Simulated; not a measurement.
# MnAsO6: one candidate structure, part 2 of 3

Aim: relax MnAsO6 from this start, ZrTiF6 type (Fm-3m, No. 225), and see where it ends.

DFT PBE, scalar-relativistic, plane waves, PAW. Earlier steps stand in the parts before.

### 3 Rough relaxation on the coarse mesh

Input file input.yaml:

```yaml
crystal:
  lattice:
    - [0.0, 3.7630713081, 3.7630713081]
    - [3.7630713081, 0.0, 3.7630713081]
    - [3.7630713081, 3.7630713081, 0.0]
  atoms:
    - { symbol: Mn, position: [0.5, 0.5, 0.5], spin: 2.4 }
    - { symbol: As, position: [0.0, 0.0, 0.0] }
    - { symbol: O, position: [0.24318, 0.24318, 0.75682], spin: -0.4 }
    - { symbol: O, position: [0.75682, 0.75682, 0.24318], spin: -0.4 }
    - { symbol: O, position: [0.75682, 0.24318, 0.24318], spin: -0.4 }
    - { symbol: O, position: [0.24318, 0.75682, 0.75682], spin: -0.4 }
    - { symbol: O, position: [0.24318, 0.75682, 0.24318], spin: -0.4 }
    - { symbol: O, position: [0.75682, 0.24318, 0.75682], spin: -0.4 }
basis:
  ecutwfc: 420
kpoints:
  mp_grid: { grid: [4, 4, 4] }
hamiltonian:
  xc: pbe
scf:
  occupations: { method: gaussian, width: 0.1 }
  lower_state_search: "off"
output:
  forces: true
  stress: true
  eigenvalues: true
  populations: true
magnetization:
  spin_polarized: true
relax:
  adjacent_minimum: "off"
  f_tol: 0.04
  max_steps: 70
  cell: { stress_tol: 0.4 }
```

The run is started by

```console
dft run input.yaml --threads 1 --pin off --max-ram 2560MiB --backend cpu --events-out ev --progress --plain --runs-dir out
```

Log:

```text
Warning: RAYON_NUM_THREADS=1 ignored (pool sized by the plan → 1); use --threads N
Engine: dft, aarch64-unknown-linux-gnu
Pseudopotentials: kind: paw
Pseudopotential: Mn, paw, valence charge 15, recommended cutoff 420 eV (normal), Mn.paw
Pseudopotential: As, paw, valence charge 15, recommended cutoff 420 eV (normal), As.paw
Pseudopotential: O, paw, valence charge 6, recommended cutoff 420 eV (normal), O.paw
Functional definition: PBE
  parameter kappa = 0.804
  parameter beta = 0.06672455060314922
  exchange = pbe_x(kappa = kappa, mu = beta*pi^2/3)
  correlation = pbe_c(beta = beta)
Crystal: 8 atoms, lattice volume = 106.575 Å³
Basis set: ecut = 420 eV, 2085 PW (Γ), exchange–correlation on 72×72×72 points (8 copies of the dense FFT grid, shifted against one another)
Bands: 44, of which v1, the nominal top of the filled ones, is band 33 counted from 1 (32 counted from 0)
Symmetry: 48 space group operations
Space group: Fm-3m (ITA 225), of the structure as read, at distance tolerance 4.7e-5 Å
Magnetic group: BNS 225.116 (UNI 1618), of the structure as read, at distance tolerance 4.7e-5 Å
k-points: 8 of 64
Non-local potential: Mn, projectors of the file, l = 0: 3, l = 1: 2, l = 2: 3, l = 3: 1
Non-local potential: As, projectors of the file, l = 0: 2, l = 1: 2, l = 2: 3, l = 3: 1
Non-local potential: O, projectors of the file, l = 0: 2, l = 1: 2, l = 2: 1
PAW form: soft (Blöchl's): semilocal exchange-correlation on the pseudo side does not see the compensation charge
PAW one-centre angular grid: Mn, 590 points (default); XC on 64 Gauss nodes
PAW one-centre angular grid: As, 590 points (default); XC on 64 Gauss nodes
PAW one-centre angular grid: O, 110 points (default); XC on 64 Gauss nodes
Initial density: superposition of atomic densities (chi_scale 0.1, normalization cell, long waves kept (reshape's long-wave potential 0.04 eV rms))
Starting moments: Σ|m| = 4.8 μB on 7 of 8 sites
Starting magnetic order: compensated ferrimagnet; no operation exchanges its spin sublattices
Initial wavefunctions: pseudopotential atomic-orbital guess
Functional: x = pbe(κ = 0.804, μ = 0.2195149727645171), c = pbe(β = 0.06672455060314922)
SCF iter   1: F=—  HF=-12160.600116 eV  |F-HF|=—  |Δ(HF+E_count)|=         —  Δρ=2.59e-1 (↑1.42e-1 ↓2.59e-1)  dr2=2.04e2  dr2_m=3.98e0  M=-1.934 μB ∫|m|=2.996 μB  β_m=0.30  ethr=3.10e-3  ⟨swp⟩=6.0  Hψ=2835  notcnv=0  defer=5
preconditioner: auto → none  [metal: Δε(μ)=0.017 eV  Ē_g=12.552 eV  σ=0.100 eV  W_gap=0.09  n_scr=26 (ndim 8)  ℏωp=24.9 eV  f_vac=0.168  D(μ)=16.38/eV (n_scr^D=258)  sad-step TF]
SCF iter   2: F=—  HF=-12168.206863 eV  |F-HF|=—  |Δ(HF+E_count)|=    7.61e0  Δρ=2.62e-1 (↑2.62e-1 ↓1.35e-1)  dr2=1.62e2  dr2_m=4.04e0  M=0.000 μB ∫|m|=0.686 μB  β_m=0.30  ethr=3.10e-3  ⟨swp⟩=4.0  Hψ=2180  notcnv=0  defer=64
preconditioner: auto → Resta (q_TF=auto, 2.519 Å⁻¹)  ε∞=3.9  [insulator: Δε(μ)=2.892 eV  Ē_g=14.538 eV  σ=0.100 eV  W_gap=1.00  n_scr=26 (ndim 8)  ℏωp=24.9 eV  f_vac=0.149  D(μ)=0.00/eV (n_scr^D=0)  ε∞_Penn≈3.9]
spin=Collinear: Resta preconditioning applied to the charge; magnetization (m = ρ↑ − ρ↓) channel mixes plain (no charge-response kernel on spin).
SCF iter   3: F=—  HF=-12150.339421 eV  |F-HF|=—  |Δ(HF+E_count)|=    1.79e1  Δρ=1.14e-1 (↑1.14e-1 ↓7.37e-2)  dr2=3.37e1  dr2_m=4.39e-1  M=0.000 μB ∫|m|=1.715 μB  β_m=0.30  ethr=3.10e-3  ⟨swp⟩=3.9  Hψ=1626  notcnv=0  defer=82
SCF iter   4: F=—  HF=-12157.756146 eV  |F-HF|=—  |Δ(HF+E_count)|=    7.42e0  Δρ=2.19e-1 (↑1.66e-1 ↓2.19e-1)  dr2=1.74e2  dr2_m=8.03e-1  M=-1.188 μB ∫|m|=1.807 μB  β_m=0.30  ethr=3.10e-3  ⟨swp⟩=3.9  Hψ=1804  notcnv=0  defer=84
SCF iter   5: F=—  HF=-12150.922251 eV  |F-HF|=—  |Δ(HF+E_count)|=    6.83e0  Δρ=1.23e-1 (↑1.23e-1 ↓8.60e-2)  dr2=5.02e1  dr2_m=3.80e-1  M=-0.000 μB ∫|m|=1.008 μB  β_m=0.30  ethr=3.10e-3  ⟨swp⟩=3.1  Hψ=1577  notcnv=0  defer=62
SCF iter   6: F=—  HF=-12148.653185 eV  |F-HF|=—  |Δ(HF+E_count)|=    2.27e0  Δρ=4.16e-2 (↑1.38e-2 ↓4.16e-2)  dr2=2.57e0  dr2_m=2.82e-1  M=0.096 μB ∫|m|=2.234 μB  β_m=0.30  ethr=3.10e-3  ⟨swp⟩=2.2  Hψ=1220  notcnv=0  defer=75
SCF iter   7: F=—  HF=-12148.781595 eV  |F-HF|=—  |Δ(HF+E_count)|=   1.28e-1  Δρ=4.57e-2 (↑2.14e-2 ↓4.57e-2)  dr2=4.88e0  dr2_m=1.78e-1  M=0.080 μB ∫|m|=2.332 μB  β_m=1.00  ethr=3.10e-3  ⟨swp⟩=2.1  Hψ=742  notcnv=0  defer=73
SCF iter   8: F=—  HF=-12148.804613 eV  |F-HF|=—  |Δ(HF+E_count)|=   2.30e-2  Δρ=4.28e-2 (↑4.28e-2 ↓2.12e-2)  dr2=4.90e0  dr2_m=1.31e-1  M=0.335 μB ∫|m|=2.591 μB  β_m=1.00  ethr=3.10e-3  ⟨swp⟩=2.0  Hψ=787  notcnv=0  defer=73
SCF iter   9: F=—  HF=-12148.683891 eV  |F-HF|=—  |Δ(HF+E_count)|=   1.21e-1  Δρ=1.70e-2 (↑5.38e-3 ↓1.70e-2)  dr2=1.97e-1  dr2_m=1.06e-1  M=0.384 μB ∫|m|=2.966 μB  β_m=1.00  ethr=3.10e-3  ⟨swp⟩=2.2  Hψ=905  notcnv=0  defer=66
SCF iter  10: F=—  HF=-12148.720028 eV  |F-HF|=—  |Δ(HF+E_count)|=   3.61e-2  Δρ=1.57e-2 (↑1.57e-2 ↓1.28e-3)  dr2=2.54e-1  dr2_m=6.87e-2  M=0.444 μB ∫|m|=3.306 μB  β_m=1.00  ethr=2.98e-4  ⟨swp⟩=2.0  Hψ=786  notcnv=0  defer=66
SCF iter  11: F=—  HF=-12148.756678 eV  |F-HF|=—  |Δ(HF+E_count)|=   3.66e-2  Δρ=7.61e-3 (↑7.61e-3 ↓3.17e-3)  dr2=2.27e-2  dr2_m=2.79e-2  M=0.383 μB ∫|m|=3.574 μB  β_m=1.00  ethr=2.98e-4  ⟨swp⟩=2.0  Hψ=749  notcnv=0  defer=67
SCF iter  12: F=—  HF=-12148.807697 eV  |F-HF|=—  |Δ(HF+E_count)|=   5.10e-2  Δρ=4.72e-3 (↑4.72e-3 ↓3.97e-3)  dr2=7.38e-4  dr2_m=1.83e-2  M=0.316 μB ∫|m|=3.819 μB  β_m=0.30  ethr=3.44e-5  ⟨swp⟩=1.5  Hψ=675  notcnv=0  defer=67
Mixer restart at iter 12: flushing history
spin-set hold released at iteration 12 (site moments contracting): the magnetisation degrees of freedom join the quasi-Newton model from the next iteration; the mixer history was flushed
SCF iter  13: F=—  HF=-12148.865111 eV  |F-HF|=—  |Δ(HF+E_count)|=   5.74e-2  Δρ=6.03e-3 (↑5.26e-3 ↓6.03e-3)  dr2=1.84e-3  dr2_m=3.11e-2  M=0.288 μB ∫|m|=3.961 μB  β_m=0.47  ethr=1.12e-6  ⟨swp⟩=2.0  Hψ=1197  notcnv=0  defer=67
SCF iter  14: F=—  HF=-12148.994555 eV  |F-HF|=—  |Δ(HF+E_count)|=   1.29e-1  Δρ=1.94e-2 (↑1.94e-2 ↓3.96e-3)  dr2=6.16e-1  dr2_m=5.97e-2  M=0.196 μB ∫|m|=4.481 μB  β_m=0.11  ethr=1.12e-6  ⟨swp⟩=2.6  Hψ=1447  notcnv=0  defer=67  recentre
SCF iter  15: F=—  HF=-12148.909896 eV  |F-HF|=—  |Δ(HF+E_count)|=   8.47e-2  Δρ=6.25e-3 (↑5.36e-3 ↓6.25e-3)  dr2=2.09e-3  dr2_m=3.29e-2  M=0.232 μB ∫|m|=4.176 μB  β_m=0.21  ethr=1.12e-6  ⟨swp⟩=2.8  Hψ=1486  notcnv=0  defer=63
SCF iter  16: F=—  HF=-12148.961894 eV  |F-HF|=—  |Δ(HF+E_count)|=   5.20e-2  Δρ=3.47e-3 (↑3.01e-3 ↓3.47e-3)  dr2=6.00e-4  dr2_m=1.02e-2  M=0.077 μB ∫|m|=4.669 μB  β_m=0.61  ethr=1.12e-6  ⟨swp⟩=2.9  Hψ=1404  notcnv=0  defer=63
SCF iter  17: F=—  HF=-12148.988543 eV  |F-HF|=—  |Δ(HF+E_count)|=   2.66e-2  Δρ=1.63e-3 (↑1.22e-3 ↓1.63e-3)  dr2=3.49e-4  dr2_m=1.94e-3  M=0.001 μB ∫|m|=5.189 μB  β_m=0.56  ethr=9.09e-7  ⟨swp⟩=3.0  Hψ=1524  notcnv=0  defer=63
SCF iter  18: F=—  HF=-12148.989498 eV  |F-HF|=—  |Δ(HF+E_count)|=   9.55e-4  Δρ=3.76e-4 (↑3.18e-4 ↓3.76e-4)  dr2=3.21e-5  dr2_m=1.06e-4  M=0.003 μB ∫|m|=5.137 μB  β_m=0.78  ethr=5.29e-7  ⟨swp⟩=2.1  Hψ=1104  notcnv=0  defer=63
SCF iter  19: F=—  HF=-12148.989564 eV  |F-HF|=—  |Δ(HF+E_count)|=   6.63e-5  Δρ=2.59e-4 (↑2.23e-4 ↓2.59e-4)  dr2=5.08e-6  dr2_m=5.61e-5  M=0.005 μB ∫|m|=5.113 μB  β_m=0.84  ethr=4.86e-8  ⟨swp⟩=2.0  Hψ=1168  notcnv=0  defer=63
SCF iter  20: F=—  HF=-12148.989667 eV  |F-HF|=—  |Δ(HF+E_count)|=   1.03e-4  Δρ=9.31e-5 (↑6.69e-5 ↓9.31e-5)  dr2=9.58e-7  dr2_m=6.14e-6  M=0.004 μB ∫|m|=5.124 μB  β_m=0.70  ethr=7.70e-9  ⟨swp⟩=2.0  Hψ=1099  notcnv=0  defer=63
iter 21 did not close the SCF: its close was put off for a magnetic moment that had not settled (scf_convergence_deferred on its scf_iter line)
SCF iter  21: F=-12148.989670 eV  HF=-12148.989670 eV  |F-HF|=6.81e-9  |Δ(HF+E_count)|=   3.03e-6  Δρ=8.23e-6 (↑8.23e-6 ↓4.99e-6)  dr2=4.17e-8  dr2_m=3.50e-8  M=0.004 μB ∫|m|=5.128 μB  β_m=0.85  ethr=1.52e-10  ⟨swp⟩=10.0  Hψ=3546  notcnv=0
SCF iter  22: F=—  HF=-12148.989670 eV  |F-HF|=—  |Δ(HF+E_count)|=   3.77e-8  Δρ=1.80e-5 (↑1.80e-5 ↓7.19e-6)  dr2=5.86e-7  dr2_m=6.06e-8  M=0.004 μB ∫|m|=5.129 μB  β_m=0.54  ethr=6.32e-11  ⟨swp⟩=2.0  Hψ=1130  notcnv=0  recentre
SCF iter  23: F=-12148.989670 eV  HF=-12148.989670 eV  |F-HF|=3.47e-9  |Δ(HF+E_count)|=   2.85e-8  Δρ=4.78e-6 (↑4.78e-6 ↓4.72e-6)  dr2=2.17e-8  dr2_m=1.78e-8  M=0.004 μB ∫|m|=5.129 μB  ethr=6.32e-11  ⟨swp⟩=2.4  Hψ=2051  notcnv=0
SCF 1 converged in 23 iterations: F = -12148.989670 eV  dr2 = 2.17e-8
relax step   1: F+E_penalty+E_count = -12148.98967020 eV  Δ(F+E_penalty+E_count) = +0.000e0 eV  max|allowed force component| = 4.778e-1 eV/Å  Δτ_max = 0.0000 Å  P = -12.045 GPa  Ω = 106.575 Å³  (23 SCF iters, dr2 threshold 1.00e-7 eV, accepted)
[... from here on, the SCF cycles and remarks between the steps are left out ...]
relax step   2: F+E_penalty+E_count = -12149.37642363 eV  Δ(F+E_penalty+E_count) = -3.868e-1 eV  max|allowed force component| = 4.666e-1 eV/Å  Δτ_max = 0.0124 Å  P = -7.338 GPa  Ω = 101.234 Å³  energy of the carried Pulay correction = +2.429e-2 eV  (11 SCF iters, dr2 threshold 8.00e-7 eV, accepted)
relax step   3: F+E_penalty+E_count = -12149.58543280 eV  Δ(F+E_penalty+E_count) = -2.090e-1 eV  max|allowed force component| = 2.953e-1 eV/Å  Δτ_max = 0.0346 Å  P = +3.299 GPa  Ω = 93.009 Å³  energy of the carried Pulay correction = +6.424e-2 eV  (14 SCF iters, dr2 threshold 8.00e-7 eV, accepted)
relax step   4: F+E_penalty+E_count = -12149.59839946 eV  Δ(F+E_penalty+E_count) = -1.297e-2 eV  max|allowed force component| = 9.864e-2 eV/Å  Δτ_max = 0.0123 Å  P = -0.675 GPa  Ω = 95.474 Å³  energy of the carried Pulay correction = +5.193e-2 eV  (13 SCF iters, dr2 threshold 8.00e-7 eV, accepted)
relax step   5: F+E_penalty+E_count = -12149.60256954 eV  Δ(F+E_penalty+E_count) = -4.170e-3 eV  max|allowed force component| = 1.834e-2 eV/Å  Δτ_max = 0.0037 Å  P = -0.060 GPa  Ω = 95.020 Å³  energy of the carried Pulay correction = +5.417e-2 eV  (10 SCF iters, dr2 threshold 8.00e-7 eV, accepted)
relax step   6: F+E_penalty+E_count = -12149.57561127 eV  Δ(F+E_penalty+E_count) = +2.696e-2 eV  max|allowed force component| = 1.817e-2 eV/Å  Δτ_max = 0.0000 Å  P = -0.691 GPa  Ω = 95.020 Å³  stress off target by 6.91e-1 GPa  SCF on the basis re-selected at this cell (its energy is not comparable with the rows above)  (9 SCF iters)
relax step   7: F+E_penalty+E_count = -12149.57829870 eV  Δ(F+E_penalty+E_count) = -2.687e-3 eV  max|allowed force component| = 5.609e-3 eV/Å  Δτ_max = 0.0000 Å  P = -0.004 GPa  Ω = 94.624 Å³  energy of the carried Pulay correction = +1.826e-3 eV  (9 SCF iters, dr2 threshold 8.00e-7 eV, accepted)
relax step   8: F+E_penalty+E_count = -12149.57472944 eV  Δ(F+E_penalty+E_count) = +3.569e-3 eV  max|allowed force component| = 5.510e-3 eV/Å  Δτ_max = 0.0000 Å  P = -0.036 GPa  Ω = 94.624 Å³  stress off target by 3.55e-2 GPa  SCF on the basis re-selected at this cell (its energy is not comparable with the rows above)  (8 SCF iters)
basis re-selected at this cell: Δ(F+E_penalty+E_count) = +3.569e-3 eV, ΔP = -0.032 GPa vs the last step (what re-selecting the basis moved, of the pressure what is left beyond the Pulay correction that the steps carried, after the strain that the cell walked since its last selection, with what the two solves' SCF thresholds leave and, on support functions, any second-order correction that the steps lacked; it is no measure of the basis error at this ecutwfc). This SCF's stress stands 3.55e-2 GPa from its target on what of the cell is left free (relax.cell.stress_tol is 4.00e-1 GPa) and its largest allowed force component is 5.51e-3 eV/Å (relax.f_tol is 4.00e-2 eV/Å): within both
SCF converged after 8 iterations
Magnetization: 0.4384 μB (33.2192 up, 32.7808 down)
Absolute magnetization: 3.1238 μB (∫|ρ↑−ρ↓|, with the PAW one-centre terms)
Spin contamination: 1.0872 ħ² per cell (⟨S²⟩ above its minimum at these occupations)
Per-site moments (μB) at R_I (Å): [(1.4897341648280142, 0.7510274167248465), (0.012581009370598934, 0.7408990201488258), (-0.1919367512521914, 0.7408990201488259), (-0.19193675125219137, 0.7408990201488259), (-0.19193675125219142, 0.7408990201488258), (-0.19193675125219145, 0.7408990201488259), (-0.1919367512521915, 0.7408990201488258), (-0.1919367512521915, 0.7408990201488259)]
Free energy (F): -12149.574729 eV
Harris-Foulkes:  -12149.574729 eV  (|F-HF|=1.66e-9)
Internal energy: -12149.556875 eV  (E = F + TS)
E sigma→0 (E₀):  -12149.565802 eV
Entropy (-TS):   -0.017855 eV (-2.232 meV/atom)
Fermi energy:    5.041113 eV
--- Per-component energies (eV) ---
  E_band       = -828.795923
  E_kinetic    = 1444.997585
  E_local      = -7475.634501  (includes V_loc(G=0)·N_el)
  E_nonlocal   = -141.513141
  E_hartree    = 3200.062455
  E_xc         = -627.272065
  E_vxc        = -779.330589  (∫ρ·V_xc dr)
  E_paw        = -4082.046529  (= ΣΔE_a)
  E_vpaw       = -277.456794  (= ΣTr[D̂ρ^β])
  E_aug_tail   = 0.014572  (compensation charges beyond the density's cutoff)
  E_ewald      = -4468.165252
  E_smearing   = -0.017855  (= −TS)
  E_closure    = -0.000000  (closes the sum)
  Σ components = -12149.574729   (vs F -12149.574729, Δ=0.00e0)
--- Forces (eV/Å), atoms counted from 1 ---
  atom   1  Mn     0.00000000    -0.00000000     0.00000000
  atom   2  As    -0.00000000     0.00000000    -0.00000000
  atom   3  O      0.00000000    -0.00000000    -0.00551036
  atom   4  O      0.00000000     0.00000000     0.00551036
  atom   5  O     -0.00551036    -0.00000000    -0.00000000
  atom   6  O      0.00551036     0.00000000     0.00000000
  atom   7  O     -0.00000000    -0.00551036    -0.00000000
  atom   8  O      0.00000000     0.00551036     0.00000000
  max |Σ_I F_I| component: 6.16e-17 eV/Å
--- Stress (GPa, compression-positive) ---
       -0.035502      -0.000000      -0.000000
       -0.000000      -0.035502      -0.000000
       -0.000000      -0.000000      -0.035502
  P = ⅓ Tr σ = -0.0355 GPa (-0.355 kbar)
--- Band table (eV; the first three rows and the last of 16) ---
  k-point 0 ↑: bands = ["-76.7776", "-45.4416", "-45.4416", "-45.4416", "-31.6438", "-31.6438", "-31.5345", "-31.5345", "-31.5345", "-15.2212", "-12.4055", "-12.4055", "-12.4055", "-11.5549", "-11.5549", "-5.7841", "-1.0782", "-1.0782", "-1.0782", "-0.1125", "-0.1125", "0.2060", "0.2060", "0.2060", "4.2357", "4.2357", "4.2357", "4.3355", "4.3355", "4.3355", "4.3807", "4.3807", "4.3807", "5.6486", "5.6486", "5.6486", "8.1087", "8.1087", "9.2683", "13.3276", "15.2263", "15.3248", "15.3248", "15.3248"]
[... 3 lines left out ...]
--- Relaxed structure (6 steps of the walk, 6 accepted, 2 SCFs on fresh bases) ---
  F+E_penalty+E_count = -12149.57472944 eV   max|allowed force component| = 5.510e-3 eV/Å   (the final SCF, on the basis selected at the relaxed cell)
  cell:  # Å, volume = 94.6238 Å³
    - [-4.0285285208355915e-34, 3.616791362117994, 3.616791362117994]
    - [3.616791362117994, -4.108143694194554e-34, 3.616791362117994]
    - [3.616791362117994, 3.616791362117994, 6.990213507628638e-34]
  atoms:
    - { symbol: Mn, position: [0.5, 0.5, 0.5] }
    - { symbol: As, position: [-6.921543865513582e-19, 5.190595171991643e-19, 1.1524651899651855e-19] }
    - { symbol: O, position: [0.24830279893068244, 0.24830279893068244, 0.7516972010693178] }
    - { symbol: O, position: [0.7516972010693176, 0.7516972010693176, 0.24830279893068263] }
    - { symbol: O, position: [0.7516972010693178, 0.2483027989306824, 0.2483027989306824] }
    - { symbol: O, position: [0.24830279893068263, 0.7516972010693176, 0.7516972010693176] }
    - { symbol: O, position: [0.2483027989306824, 0.7516972010693178, 0.2483027989306824] }
    - { symbol: O, position: [0.7516972010693176, 0.24830279893068263, 0.7516972010693176] }
--- Löwdin populations: 8 sites ---
  site symbol       q [e]    m [muB]
     0     Mn     13.6934     1.6617
     1     As     12.9673     0.0490
     2      O      6.5021    -0.2175
     3      O      6.5021    -0.2175
     4      O      6.5021    -0.2175
     5      O      6.5021    -0.2175
     6      O      6.5021    -0.2175
     7      O      6.5021    -0.2175
  spilling = 0.004954 (of n_electrons = 66.000000)
```

Run time: 67 s. Hardware: 1 thread of Arm Neoverse V1, shared host; peak memory 0.42 GiB.

Step by step:

```
step  E - E(step 1) (eV/cell)  largest force component (eV/Å)  pressure (GPa)  volume (Å³)
   1                   0.0000                          0.4778          -12.05       106.58
   2                  -0.3868                          0.4666           -7.34       101.23
   3                  -0.5958                          0.2953            3.30        93.01
   4                  -0.6087                          0.0986           -0.68        95.47
   5                  -0.6129                          0.0183           -0.06        95.02
   6                  -0.5859                          0.0182           -0.69        95.02
   7                  -0.5886                          0.0056            0.00        94.62
   8                  -0.5851                          0.0055           -0.04        94.62
```

Step 1 is the start. Steps 6, 8 each repeat the geometry before them on a plane-wave basis chosen anew, so the energy can jump there without any move.

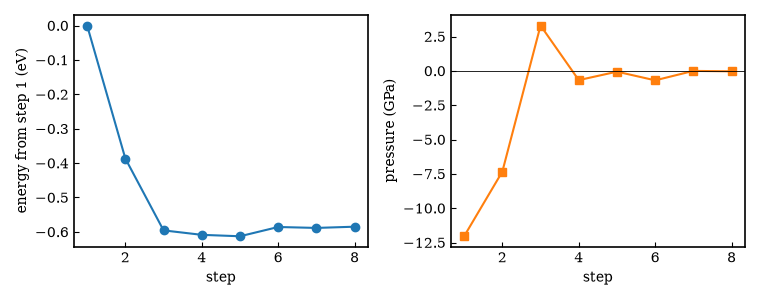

Energy and pressure along the relaxation.

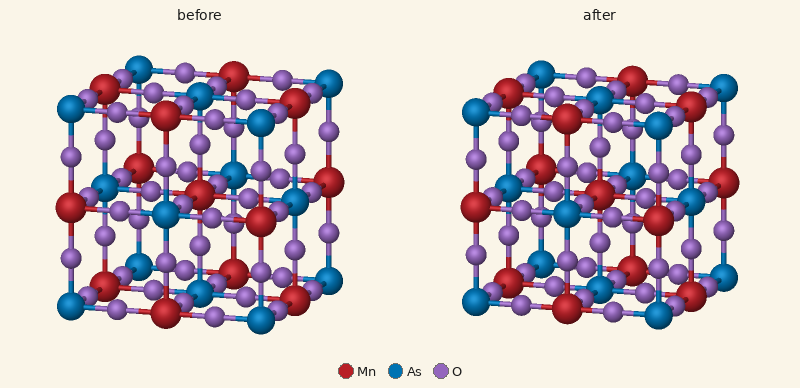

The structure before (left) and after (right) the relaxation, drawn at the same scale.

Lengths and angles in the start's conventional setting:

|  | before | after | change |
| --- | --- | --- | --- |
| a (Å) | 7.526 | 7.234 | -3.9 % |
| b (Å) | 7.526 | 7.234 | -3.9 % |
| c (Å) | 7.526 | 7.234 | -3.9 % |
| volume (Å³/atom) | 13.32 | 11.83 | -11.2 % |
| shortest distance (Å) | 1.830 | 1.796 | -1.9 % |
| space group (0.01 Å) | Fm-3m | Fm-3m | same |

Forces and stress were held to the start's 48 operations: a distortion of lower symmetry was not tested.

Site by site:

```tsv
atom	moment in the atom's sphere (μB)	Löwdin electrons
Mn1	1.49	13.69
As2	0.01	12.97
O3	-0.19	6.50
O4	-0.19	6.50
O5	-0.19	6.50
O6	-0.19	6.50
O7	-0.19	6.50
O8	-0.19	6.50
```

The Löwdin counts miss 0.33 of the 66 electrons, which the atomic orbitals do not span, so they are no charges.

[end of part 2 of 3]
